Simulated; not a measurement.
# Si2As4W (MoSi2N4-type monolayer): band gap by G0W0 on LDA, part 2 of 2

Wanted: the gap of Si2As4W (MoSi2N4-type monolayer) with a many-body correction, and the time that it takes.

LDA, then G0W0 on it, plane waves, PAW. Known limits of the many-body steps: finite bands, screening cutoff and k mesh; no spin-orbit coupling in G0W0; screening cutoff under 40 eV in some runs; crude mesh.

So far. Step 3 (Bands along the symmetry lines): Over mesh and path the gap is 0.503 eV, direct, at k = (0.333, 0.333, 0.000). The program's warnings for this run: xc potential rough in thin density.

In doubt: masses and optical values from hybrid runs of this build are listed as unsure (in some of the runs), which bears on the screening that GW takes from such a start.

### Step 4. The quasiparticle correction

G0W0 replaces the xc potential by a self-energy built once from the orbitals of the start. Levels are corrected in the window of bands that the input names, at points of the mesh.

This step: G0W0 on LDA, plane waves, PAW; PAW set soft_1.

input.yaml reads:

```yaml
crystal:
  lattice:
    - [3.5515699494, 0.0, 0.0]
    - [-1.7757849747, 3.0757497995, 0.0]
    - [0.0, 0.0, 42.8]
  atoms:
    - { symbol: W, position: [0.0, 0.0, 0.5] }
    - { symbol: As, position: [0.3333333333, 0.6666666667, 0.5345136757] }
    - { symbol: As, position: [0.3333333333, 0.6666666667, 0.4654863243] }
    - { symbol: Si, position: [0.3333333333, 0.6666666667, 0.5886517272] }
    - { symbol: Si, position: [0.3333333333, 0.6666666667, 0.4113482728] }
    - { symbol: As, position: [0.6666666667, 0.3333333333, 0.6143724848] }
    - { symbol: As, position: [0.6666666667, 0.3333333333, 0.3856275152] }
  periodic: [true, true, false]
kpoints:
  mp_grid: { grid: [6, 6, 1] }
hamiltonian:
  xc: lda
  pseudopotentials: { kind: paw, paw: { folder: soft_1 }, xc_functional: pbe }
scf:
  occupations: { method: fixed }
  convergence: { dr2_threshold: 1.0e-10 }
gw:
  n_empty_bands: 556
  ecut_chi: 65.0
  qp_bands: [v2, c2]
  qp_kpoints: band_edges
  screening: { model: contour_deformation }
```

Command:

```sh
$ dft run input.yaml --threads 4 --pin off --max-ram 17510MiB --backend cpu --events-out ev --progress --plain --runs-dir out
```

Numbers of over 12 decimals in the logs are rounded to 6 here.

The program printed:

```text
[...]
Crystal: 7 atoms, lattice volume = 467.536 Å³
Basis set: ecut = 420 eV, 9017 PW (Γ)
Bands: 50, of which v1, the nominal top of the filled ones, is band 41 counted from 1 (40 counted from 0)
Symmetry: 12 space group operations
[...]
k-points: 7 of 36 (time reversal used)
[...]
SCF iter   1: F=—  HF=-30443.663351 eV  |F-HF|=—  |Δ(HF+E_count)|=         —  Δρ=2.18e-2  dr2=3.63e0  ethr=3.10e-3  ⟨swp⟩=6.9  Hψ=1578  notcnv=0  defer=44
[...]
SCF iter  14: F=-30442.722323 eV  HF=-30442.722323 eV  |F-HF|=9.46e-11  |Δ(HF+E_count)|=  1.46e-10  Δρ=3.64e-8  dr2=8.38e-12  ethr=1.00e-12  ⟨swp⟩=21.3  Hψ=1951  notcnv=0
SCF 1 converged in 14 iterations: F = -30442.722323 eV  dr2 = 8.38e-12
[...]
G₀W₀ screening: q 1/7
[... further progress lines ...]
SCF converged after 14 iterations
Free energy (F): -30442.722323 eV
[...]
Internal energy: -30442.722323 eV  (E = F + TS)
E sigma→0 (E₀):  -30442.722323 eV
Fermi energy:    -4.876832 eV
[...]
--- Band table (eV; the first three rows and the last of 7) ---
  k-point 0: bands = [... 37 lower, -5.7090, -5.6633, -5.6633, -5.2572, -2.4184, -2.4068, -2.1870, -2.1870, ... 5 higher]
  k-point 1: bands = [... 37 lower, -6.3580, -6.2437, -6.0928, -5.4420, -3.0922, -2.9519, -2.1151, -2.1073, ... 5 higher]
  k-point 2: bands = [... 37 lower, -7.0174, -6.4209, -6.3114, -5.9967, -3.6849, -3.4970, -3.3407, -2.8683, ... 5 higher]
  k-point 6: bands = [... 37 lower, -7.1692, -6.9762, -6.9061, -4.8768, -4.3741, -3.8122, -2.9281, -2.7026, ... 5 higher]
  ° read free of the cell's end (the report's vacuum.weakly_bound_levels)
--- G₀W₀: contour deformation, 8 samples at zero and on the imaginary axis and 2 off it, 36 q-points, 556 empty bands' worth ---
  eigenvalues of the whole cell's RPA ε∞ on this k-mesh (on a slab, of 1 + 4πα/V) = 1.2705, 10.1725, 10.1725; static W/v taken at q = 0 is 0.248800
  gw.qp_kpoints: band_edges: 6 of 7 stored k-points solved, in 1 pass; an edge of the gap read off the rows below is read off those points alone
    valence top: of the k-points left out ik 4 came nearest to being solved in a further pass, in band 41 (counted from 1, as in the quasiparticle table): it holds the edge there only if its correction is more favourable than any solved in that band by at least 0.956 eV; those differ by 0.215 eV
    conduction bottom: of the k-points left out ik 4 came nearest to being solved in a further pass, in band 42 (counted from 1, as in the quasiparticle table): it holds the edge there only if its correction is more favourable than any solved in that band by at least 1.022 eV; those differ by 0.628 eV
  `?` marks the rows in doubt; gw_qp.tsv's column doubts and the gw_qp event give each row's grounds
    ik  band        ε_KS         Σx   Σc(E_QP)       V_xc       Z   E_QP_lin       E_QP  E_QP is
     0    40     -5.6633   -16.8432     1.2431   -15.6087  0.6843    -5.6547    -5.6546  root
     0    41     -5.2572   -17.0822     0.8289   -16.4303  0.6732    -5.0841    -5.0802  root
     0    42     -2.4184    -9.9421    -4.0747   -15.0458  0.6870    -1.6265    -1.3894  root ?
     0    43     -2.4068   -10.1912    -4.0699   -15.2989  0.6850    -1.6043    -1.3691  root ?
     1    40     -6.0928   -16.1563     1.4423   -14.7061  0.6941    -6.1007    -6.1007  root
     1    41     -5.4420   -17.6420     0.9416   -16.8934  0.6682    -5.2536    -5.2490  root
     1    42     -3.0922    -9.5742    -3.8834   -13.8636  0.6837    -2.6304    -2.6863  root
     1    43     -2.9519    -9.9669    -4.0490   -14.4639  0.6857    -2.4133    -2.5039  root ?
     2    40     -6.3114   -18.3527     1.5713   -16.9575  0.6589    -6.1398    -6.1352  root
     2    41     -5.9967   -17.1109     1.0781   -16.1932  0.6547    -5.8403    -5.8364  root
     2    42     -3.6849   -10.5608    -3.8135   -14.8126  0.6841    -3.1716    -3.2466  root ?
     2    43     -3.4970    -8.4512    -3.9262   -12.7848  0.6909    -3.0237    -3.0897  root
     3    40     -6.0458   -16.7917     1.0673   -15.8487  0.6588    -5.9237    -5.9215  root
     3    41     -5.7373   -17.4792     1.3807   -16.2335  0.6812    -5.6048    -5.6023  root
     3    42     -3.6437    -8.9970    -3.6951   -13.0933  0.6928    -3.1891    -3.2425  root
     3    43     -3.6212    -7.9713    -3.9518   -12.3094  0.6939    -3.1865    -3.2348  root
     5    40     -6.5239   -15.9441     1.6615   -14.2215  0.6769    -6.5856    -6.5850  root
     5    41     -5.5240   -17.9466     0.6837   -17.5344  0.6651    -5.2606    -5.2525  root
     5    42     -3.9001   -13.1840    -3.5936   -17.2414  0.6740    -3.3394    -3.4363  root ?
     5    43     -3.2964   -13.8767    -3.9837   -18.7739  0.6354    -2.6853    -2.3829  root ?
     6    40     -6.9061   -15.4489     1.7228   -13.5854  0.6659    -7.0501    -7.0468  root
     6    41     -4.8768   -18.2790     0.0785   -18.5508  0.6708    -4.5381    -4.5265  root
     6    42     -4.3741   -14.8146    -3.3414   -18.6148  0.6671    -3.7988    -3.9153  root ?
     6    43     -3.8122   -11.9340    -3.9285   -16.3405  0.6819    -3.2178    -3.3343  root ?
```

Wall time 16 min (4 threads of Arm Neoverse V1, shared host); peak memory 7.2 GiB.

This step gave:

```yaml
bands_summed: 597
plane_waves_in_the_screening_matrix: 579
q_points_in_the_mesh: 36
g0w0_gap_over_the_corrected_points: 0.6112 eV
k_of_the_valence_top: 0.3333, 0.3333, 0
k_of_the_conduction_bottom: 0.3333, 0.3333, 0
starting_gap_on_the_mesh: 0.5027 eV
z_at_the_valence_top: 0.6708
z_at_the_conduction_bottom: 0.6671
least_direct_g0w0_gap_over_the_corrected_points: 0.6112 eV
```

Over 6 of 7 irreducible mesh points the G0W0 gap is 0.611 eV, direct, at k = (0.333, 0.333, 0.000). The LDA gap of this run on the mesh is 0.503 eV. The two states that bound the G0W0 gap lie that far apart at the start, so the correction of the gap is 0.611 − 0.503 = +0.108 eV. The program marks 8 of the 24 corrected levels as in doubt (energies apart, Σc rises), among them the conduction bottom.

Labels follow the order of the start: v1 is the top filled band, c1 the lowest empty one; levels that stay degenerate share a row, the window can cut a multiplet, doubted levels are not marked in this list, bands outside the window were not corrected, and the list may be a part of the corrected levels. Levels before and after the correction, in eV, zero at the valence-band top of each column:

```
           conduction bottom  valence top
Kohn-Sham               0.50         0.00
     G0W0               0.61         0.00
```

```csv
,level,occupation,energy (eV)
Kohn-Sham,(0.333 0.333 0) v2,2,-2.029
Kohn-Sham,(0.333 0.333 0) v1,2,0.000
Kohn-Sham,(0.333 0.333 0) c1,0,0.503
Kohn-Sham,(0.333 0.333 0) c2,0,1.065
G0W0,(0.333 0.333 0) v2,2,-2.520
G0W0,(0.333 0.333 0) v1,2,0.000
G0W0,(0.333 0.333 0) c1,0,0.611
G0W0,(0.333 0.333 0) c2,0,1.192
```

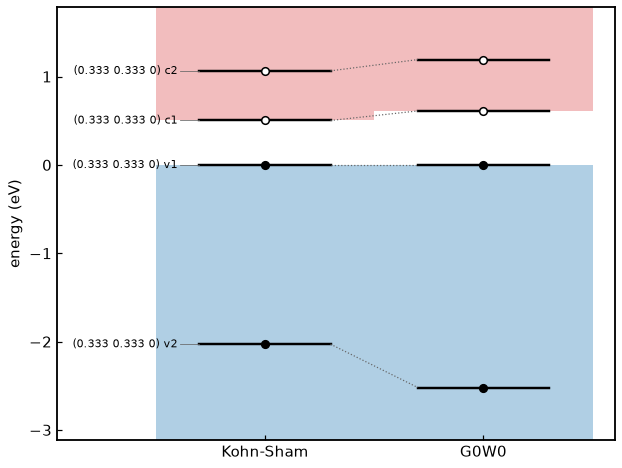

Levels before and after the correction. Shaded: valence and conduction bands. Filled marks are occupied levels, open marks empty ones.

The parts of the quasiparticle energy for the two states that bound the G0W0 gap, in eV on the run's own scale (QP = start + Σx + Σc − Vxc, with Σc at the quasiparticle energy):

```
             edge                      k  band   start       Σx      Σc      Vxc      Z      QP
      valence top  (0.333, 0.333, 0.000)    41  −4.877  −18.279   0.079  −18.551  0.671  −4.527
conduction bottom  (0.333, 0.333, 0.000)    42  −4.374  −14.815  −3.341  −18.615  0.667  −3.915
```

### Step 5. Spin-orbit coupling in LDA

This run has two-component orbitals with spin-orbit coupling.

This step: DFT, LDA with spin-orbit coupling, plane waves, PAW; PAW set soft_1.

Changes to input.yaml since step 4:

```diff
@@ -15,14 +15,22 @@
 kpoints:
-  mp_grid: { grid: [6, 6, 1] }
+  mp_grid: { grid: [9, 9, 1] }
+  band_path:
+    path:
+      - [0, 0, 0]
+      - [0.5, 0, 0]
+      - [0.3333333333333, 0.3333333333333, 0]
+      - [0, 0, 0]
+    npoints: 10
 hamiltonian:
   xc: lda
-  pseudopotentials: { kind: paw, paw: { folder: soft_1 }, xc_functional: pbe }
+  pseudopotentials: { kind: paw_fr, paw: { folder: soft_1 }, xc_functional: pbe }
 scf:
-  occupations: { method: fixed }
-  convergence: { dr2_threshold: 1.0e-10 }
-gw:
-  n_empty_bands: 556
-  ecut_chi: 65.0
-  qp_bands: [v2, c2]
-  qp_kpoints: band_edges
-  screening: { model: contour_deformation }
+  occupations: { method: fermi_dirac, width: 0.02 }
+  n_extra_bands: 12
+magnetization:
+  noncollinear: true
+  spin_orbit: true
+output:
+  eigenvalues: true
+  forces: true
+  stress: true
```

The program printed:

```text
[...]
non-collinear run that drives no moment, with spin-orbit: no starting moment large enough to seed its density (crystal.atoms[].spin), no starting occupations that ask for one, no magnetisation constraint and no magnetic field, so the semilocal B_xc is pinned to zero
Crystal: 7 atoms, lattice volume = 467.536 Å³
Basis set: ecut = 420 eV, 9017 PW (Γ)
Bands: 94, of which v1, the nominal top of the filled ones, is band 82 counted from 1 (81 counted from 0)
Symmetry: 12 space group operations + 12 with time reversal
[...]
k-points: 12 of 81 (time reversal used)
Projection manifold: j_resolved (fully-relativistic pseudo-atomic orbitals)
[...]
SCF iter   1: F=—  HF=-30467.823900 eV  |F-HF|=—  |Δ(HF+E_count)|=         —  Δρ=2.20e-2  dr2=3.61e0  dr2_m=0.00e0 (ungated)  ethr=3.10e-3  |M|=0.00e0 ∫|m|=0.00e0 μB  |m|>n=0.0e0 m-floor=0.0e0 τ_xc=0.0e0  β_m=1.00  ⟨swp⟩=11.8  Hψ=7087  notcnv=0
[...]
spin=Noncollinear: LDOS preconditioning applied to the charge; magnetization (m_x, m_y, m_z) channels mix plain (no charge-response kernel on spin).
SCF iter   2: F=—  HF=-30470.521411 eV  |F-HF|=—  |Δ(HF+E_count)|=    2.70e0  Δρ=2.72e-2  dr2=6.84e1  dr2_m=0.00e0 (ungated)  ethr=3.10e-3  |M|=0.00e0 ∫|m|=0.00e0 μB  |m|>n=0.0e0 m-floor=0.0e0 τ_xc=0.0e0  β_m=0.37  ⟨swp⟩=6.5  Hψ=3098  notcnv=0  defer=77  recentre
[...]
SCF iter  11: F=-30466.864229 eV  HF=-30466.864229 eV  |F-HF|=1.84e-8  |Δ(HF+E_count)|=   2.08e-8  Δρ=9.19e-7  dr2=1.98e-8  dr2_m=0.00e0 (ungated)  ethr=1.22e-10  |M|=0.00e0 ∫|m|=0.00e0 μB  |m|>n=0.0e0 m-floor=0.0e0 τ_xc=0.0e0  ⟨swp⟩=4.3  Hψ=3612  notcnv=0
SCF 1 converged in 11 iterations: F = -30466.864229 eV  dr2 = 1.98e-8
[...]
SCF converged after 11 iterations
Magnetization: |M| = 0.0000 μB,  M = (+0.0000, +0.0000, +0.0000) μB
Absolute magnetization: 0.0000 μB (∫|m|)
  site 0: m = (+0.0000, +0.0000, +0.0000) μB, |m| = 0.0000 μB  (R = 1.04 Å)
  site 1: m = (+0.0000, +0.0000, +0.0000) μB, |m| = 0.0000 μB  (R = 0.96 Å)
  site 2: m = (+0.0000, +0.0000, +0.0000) μB, |m| = 0.0000 μB  (R = 0.96 Å)
  site 3: m = (+0.0000, +0.0000, +0.0000) μB, |m| = 0.0000 μB  (R = 0.96 Å)
  site 4: m = (+0.0000, +0.0000, +0.0000) μB, |m| = 0.0000 μB  (R = 0.96 Å)
  site 5: m = (+0.0000, +0.0000, +0.0000) μB, |m| = 0.0000 μB  (R = 0.96 Å)
  site 6: m = (+0.0000, +0.0000, +0.0000) μB, |m| = 0.0000 μB  (R = 0.96 Å)
Free energy (F): -30466.864229 eV
[...]
Internal energy: -30466.864204 eV  (E = F + TS)
E sigma→0 (E₀):  -30466.864216 eV
Entropy (-TS):   -0.000025 eV (-0.004 meV/atom)
Fermi energy:    -4.519762 eV
[...]
--- Forces (eV/Å), atoms counted from 1 ---
  atom   1  W      0.00000000     0.00000000     0.00000000
  atom   2  As    -0.00000000    -0.00000000    -0.00501608
  atom   3  As     0.00000000    -0.00000000     0.00501608
  atom   4  Si     0.00000000     0.00000000    -0.01497152
  atom   5  Si     0.00000000     0.00000000     0.01497152
  atom   6  As     0.00000000     0.00000000     0.02521027
  atom   7  As     0.00000000     0.00000000    -0.02521027
  max |Σ_I F_I| component: 9.41e-17 eV/Å
--- 2D stress c σ (N/m, compression-positive) ---
       -0.150529       0.000000       0.000000
        0.000000      -0.150529       0.000000
        0.000000       0.000000       0.000000
  P = ½ c Tr σ = -0.1505 N/m
--- Band table (eV; the first three rows and the last of 12) ---
  k-point 0: bands = [... 78 lower, -5.5657, -5.5657, -5.1907, -5.1907, -2.4268, -2.4268, -2.4234, -2.4234, ... 8 higher]
  k-point 1: bands = [... 78 lower, -5.9244, -5.9244, -5.2504, -5.2504, -2.7850, -2.7850, -2.6848, -2.6848, ... 8 higher]
  k-point 2: bands = [... 78 lower, -6.2262, -6.2262, -5.6326, -5.6326, -3.3150, -3.3150, -3.1201, -3.1201, ... 8 higher]
  k-point 11: bands = [... 78 lower, -6.9080, -6.9077, -5.1311, -4.6321, -4.4018, -4.3794, -3.9587, -3.6953, ... 8 higher]
```

Run time: 3.3 min. Hardware: 4 threads; peak memory 3.5 GiB; 13 min of CPU time.

This step gave:

```yaml
filled_bands: 82
gap: 0.2303 eV
valence_top_at: K
conduction_bottom_at: K
least_direct_gap: 0.2303 eV
cell_height: 42.80 Å
thickness_between_outer_atoms: 9.790 Å
ionisation_potential_top_face: 4.632 eV
electron_affinity_top_face: 4.402 eV
```

Over mesh and path the gap is 0.230 eV, direct, at k = (0.333, 0.333, 0.000). LDA+SOC against LDA: 0.230 − 0.503 = −0.273 eV. The runs also differ in mesh (6×6×1 and 9×9×1), so how much of this comes from spin-orbit coupling alone is not known.

### Step 6. Side by side

Each gap is the least one over the points named; times are wall times on shared hosts, not benchmarks. A G0W0 time includes the run's own self-consistent start. Rows marked * are further runs, not shown as steps, whose inputs differ from the G0W0 step on the same start in the columns given; solver thresholds can differ too. Rows marked ? have an edge level that the program doubts.

```
     level   mesh       files, cutoff  bands summed, screening                            points  gap (eV)            valence top      conduction bottom  least direct gap (eV)     time
       LDA  6×6×1  soft_1 PAW, 420 eV                        -                     mesh and path     0.503  (0.333, 0.333, 0.000)  (0.333, 0.333, 0.000)                  0.503     15 s
   LDA+SOC  9×9×1  soft_1 PAW, 420 eV                        -                     mesh and path     0.230  (0.333, 0.333, 0.000)  (0.333, 0.333, 0.000)                  0.230  3.3 min
G0W0@LDA*?  6×6×1  soft_1 PAW, 420 eV             132, 19.5 eV    6 of 7 irreducible mesh points     0.871  (0.333, 0.333, 0.000)  (0.333, 0.333, 0.000)                  0.871     67 s
G0W0@LDA*?  6×6×1  soft_1 PAW, 420 eV               299, 39 eV    6 of 7 irreducible mesh points     0.863  (0.333, 0.333, 0.000)  (0.333, 0.333, 0.000)                  0.863  3.4 min
 G0W0@LDA?  6×6×1  soft_1 PAW, 420 eV               597, 65 eV    6 of 7 irreducible mesh points     0.611  (0.333, 0.333, 0.000)  (0.333, 0.333, 0.000)                  0.611   16 min
 G0W0@LDA*  9×9×1  soft_1 PAW, 420 eV               299, 39 eV  10 of 12 irreducible mesh points     0.844  (0.333, 0.333, 0.000)  (0.333, 0.333, 0.000)                  0.844   12 min
G0W0@LDA*?  3×3×1  soft_1 PAW, 420 eV               299, 39 eV     all 3 irreducible mesh points     0.283  (0.333, 0.333, 0.000)  (0.333, 0.333, 0.000)                  0.283     51 s
```

### Step 7. What came out

| Item | Value |
| --- | --- |
| LDA gap over mesh and path | 0.503 eV, direct, at k = (0.333, 0.333, 0.000) |
| G0W0@LDA gap over 6 of 7 irreducible mesh points | 0.611 eV, direct, at k = (0.333, 0.333, 0.000) |
| LDA+SOC gap over mesh and path | 0.230 eV |
| GW settings | 6×6×1 mesh, 556 empty bands, screening to 65 eV, PAW set soft_1 files |
| known limits | finite bands, screening cutoff and k mesh; no spin-orbit coupling in G0W0; screening cutoff under 40 eV in some runs; crude mesh |

In words: Over 6 of 7 irreducible mesh points the G0W0 gap is 0.611 eV, direct, at k = (0.333, 0.333, 0.000). The LDA gap of this run on the mesh is 0.503 eV. The two states that bound the G0W0 gap lie that far apart at the start, so the correction of the gap is 0.611 − 0.503 = +0.108 eV. The valence state moves by −4.527 − (−4.877) = +0.350 eV and the conduction state by −3.915 − (−4.374) = +0.459 eV, on the run's own scale; how far single levels stand from their limit in bands is not shown. Both edges that LDA shows over mesh and path lie at k points where levels were corrected. Levels at other points were not corrected, so a lower G0W0 gap elsewhere in the zone is not ruled out. From 132 bands and 19.5 eV to 597 bands and 65 eV the gap moves by 0.611 − 0.871 = −0.260 eV (rung by rung 0.871, 0.863, 0.611 eV); bands and screening cutoff rise together, so their parts are not told apart. An edge row is in doubt in the runs with 132, 299 and 597 bands, so no limit is drawn and it is not known. With the 9×9×1 mesh in place of the 6×6×1 mesh and all else as in the G0W0@LDA row with 299 bands, the gap differs by 0.844 − 0.863 = −0.019 eV, and that of the start by 0.508 − 0.503 = +0.005 eV. The program doubts an edge level of G0W0@LDA with 299 bands (6×6×1, soft_1 PAW). With the 3×3×1 mesh in place of the 6×6×1 mesh and all else as in the G0W0@LDA row with 299 bands, the gap differs by 0.283 − 0.863 = −0.580 eV, and that of the start by 0.454 − 0.503 = −0.049 eV. The program doubts an edge level of G0W0@LDA with 299 bands (3×3×1, soft_1 PAW). The program doubts an edge level of G0W0@LDA with 299 bands (6×6×1, soft_1 PAW). G0W0 on other starts in this series, not shown as steps and not all at these settings: 0.855 eV on HSE06 (6×6×1, soft_1 PAW, 299 bands, 39 eV). The program doubts an edge level of G0W0@HSE06 with 299 bands (6×6×1, soft_1 PAW). LDA+SOC against LDA: 0.230 − 0.503 = −0.273 eV. The runs also differ in mesh (6×6×1 and 9×9×1), so how much of this comes from spin-orbit coupling alone is not known. What spin-orbit coupling does to the G0W0 levels was not computed, so no sum with the G0W0 gap is formed. For the G0W0 step: the program marks 8 of the 24 corrected levels as in doubt (energies apart, Σc rises), among them the conduction bottom. The G0W0 runs are scalar-relativistic. G0W0 is shown with one set of atomic data (soft_1 PAW), so the error from the files is not known here. A screening cutoff under 40 eV is crude: G0W0@LDA with 132 bands at 19.5 eV and G0W0@LDA with 299 bands at 39 eV. The 3×3×1 mesh is crude for this cell: the images of its supercell lie only 11 Å apart.

[Paths, hosts, dates, memory and timing lines, banners, echoed tables and standing remarks are left out of the program output.]

[Logs are printed without paths, hosts, clocks, repeated set-up lines and the standing remarks that a program may print on its own settings, such as how far it seeks lower states.]

[Runs of the session that timed out or met a known fault of the program may be left out.]

[Cells called generated may have been cut or substituted from an entry of the Crystallography Open Database or the Materials Project.]

[Hosts, paths, dates, database ids (printed as entryN), source tags and the programs' standing remarks are cut or masked in the printed files.]
